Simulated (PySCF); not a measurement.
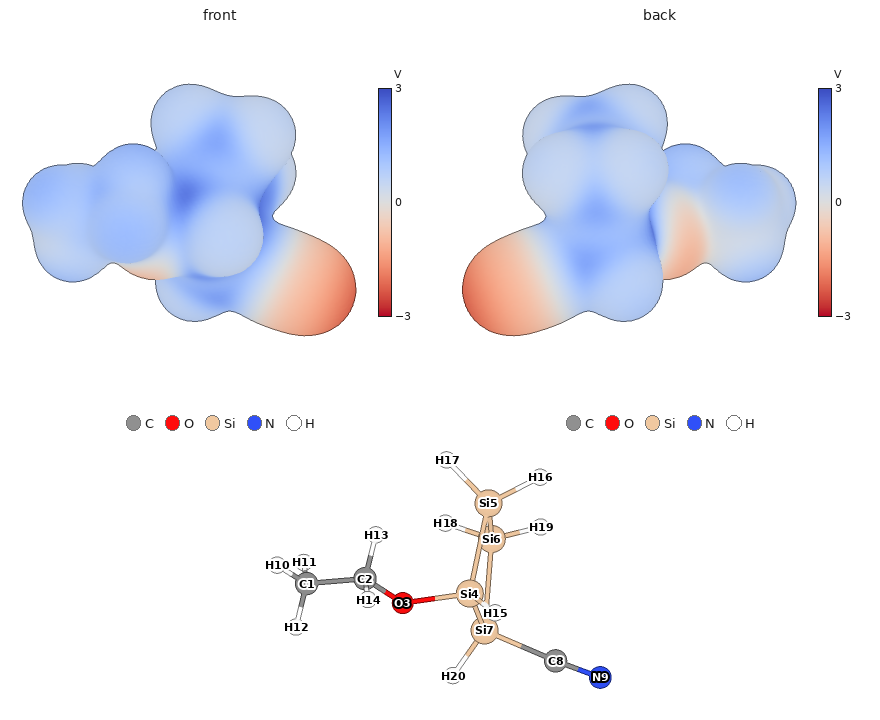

C₃H₁₁NOSi₄. The electrostatic potential painted on the density surface at 0.004 e/bohr³, seen from the front and from behind; red is negative and blue positive. The bare structure is drawn below in the same view.

Geometry: GFN2-xTB.

Level of theory: PySCF, PBE0/pcSseg-1, SCF density, gas phase, non-relativistic.

```yaml
atoms:
  - { symbol: C, position_ang: [-3.2296, -0.6459, -0.4308] }
  - { symbol: C, position_ang: [-2.3330, 0.5745, -0.2947] }
  - { symbol: O, position_ang: [-1.2076, 0.2543, 0.4653] }
  - { symbol: Si, position_ang: [0.2222, 1.0426, 0.5404] }
  - { symbol: Si, position_ang: [1.3907, 0.7734, -1.5005] }
  - { symbol: Si, position_ang: [2.4835, -1.1289, -0.6060] }
  - { symbol: Si, position_ang: [1.5083, -0.6631, 1.5133] }
  - { symbol: C, position_ang: [2.8253, 0.1464, 2.5517] }
  - { symbol: N, position_ang: [3.6562, 0.6731, 3.1444] }
  - { symbol: H, position_ang: [-4.1133, -0.3940, -1.0103] }
  - { symbol: H, position_ang: [-2.6926, -1.4489, -0.9301] }
  - { symbol: H, position_ang: [-3.5352, -0.9927, 0.5530] }
  - { symbol: H, position_ang: [-2.0190, 0.9266, -1.2864] }
  - { symbol: H, position_ang: [-2.8766, 1.3912, 0.1965] }
  - { symbol: H, position_ang: [-0.0173, 2.3912, 1.0906] }
  - { symbol: H, position_ang: [2.2805, 1.8732, -1.8949] }
  - { symbol: H, position_ang: [0.5930, 0.5447, -2.7191] }
  - { symbol: H, position_ang: [2.0815, -2.4255, -1.1770] }
  - { symbol: H, position_ang: [3.9490, -1.1875, -0.6588] }
  - { symbol: H, position_ang: [1.0289, -1.6941, 2.4506] }
```

Q: Which sites attract a positive test charge, and which a negative one?

A: A positive charge is drawn to the negative regions and a negative charge to the positive ones. The most negative region (about −2.1 V, or −48 kcal/mol for a unit charge) lies over N9, the most positive (about +2.5 V, or +58 kcal/mol for a unit charge) over Si4, Si5 and Si7. N9 is a likely acceptor of a hydrogen bond.

A run of the PBE0/pcSseg-1 NMR shielding calculation behind this (20 atoms in its input) needed 65 s of wall time on one thread of Arm Neoverse V2, with a peak memory of 1.1 GiB. The host was shared, so the time is rough.
